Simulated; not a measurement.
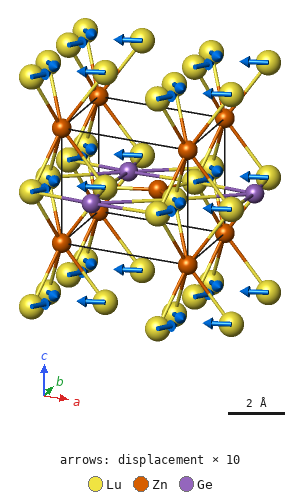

A relaxation of a crystal of Lu$_{3}$Zn$_{2}$Ge (a generated structure, set up in P-6m2) (coarse preliminary run). The starting structure is drawn; blue arrows show the displacements (the part carried along by the change of the cell is left out), 10 times their true length.

Style: ball-and-stick. Shown: the cell of the calculation, slightly off an axis.

Computed with an electronic-structure code, DFT PBE, scalar-relativistic, plane waves, PAW. (plane-wave cutoff 420 eV; k-point mesh 3 × 3 × 4; occupations gaussian; smearing width 0.1 eV; no spin polarisation; cell and atoms relaxed; force threshold 0.04 eV/Å; at most 70 steps)

Q: Which element moves most?

A: Lutetium: up to 0.11 Å, against 0.00 Å for zinc.

Q: What happened in the run?

A: The largest moves relative to the cell, 0.11 Å, are those of Lu atoms. Zn and Ge stay in place. The volume changes by +47.5 %, with a = b 6.167 → 8.068 Å (+30.8 %), c 4.220 → 3.637 Å (−13.8 %). Among the contacts that change: Lu–Lu 3.383 → 4.612 Å, Ge–Lu 3.088 → 4.048 Å, Lu–Zn 1.953 → 2.663 Å, Lu–Lu 2.784 → 3.456 Å. Bond angles that change, for instance: Zn–Lu–Zn 105.4° → 84.7°, Lu–Zn–Lu 105.4° → 84.7°, Lu–Zn–Lu 63.3° → 79.6°. The space group stays P-6m2 (No. 187). The energy falls by 9.522 eV per cell of the calculation in 11 accepted moves (13 points after the start). The largest force component goes from 11 to 0.034 eV/Å. The pressure goes from 38.16 to 0.03 GPa. At 2 points the geometry stayed and the basis and grid were re-selected for the new cell (energy shift of 0.306 eV per cell of the calculation at most each time).

Limits of the set-up: the k-point mesh is coarse for a cell with partly filled bands.

Timing: the PBE cell relaxation behind this (6 atoms in its input) took 4.2 min (wall time) on one thread of Arm Neoverse V2, with a peak memory of 0.49 GiB. The command was `dft run input.yaml --threads 1 --pin off --max-ram 2560MiB --backend cpu --events-out ev --progress --plain --runs-dir out`. The host was shared, so the time is rough. The program was a development build.
